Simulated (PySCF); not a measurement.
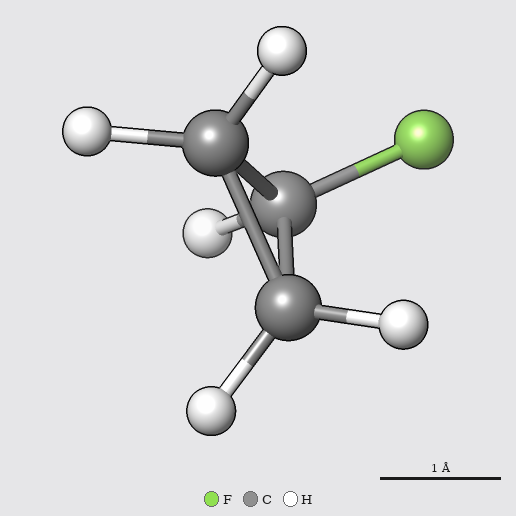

A ball-and-stick model of a molecule. Every bond is drawn as one stick, whatever its order.

Computed geometry: GFN2-xTB optimisation. No frequency run is at hand to confirm it as a minimum.

Identify the structure.

The molecule is C3H5F. As SMILES it reads `FC1CC1`. Independent rings (smallest set): 1 of 3 members. Among its groups: C–F bond. The point group is Cs.

Cost: the TDDFT B3LYP/def2-SVPD run behind this (9 atoms in its input) took 7.9 s of wall time on one thread (processor not recorded).
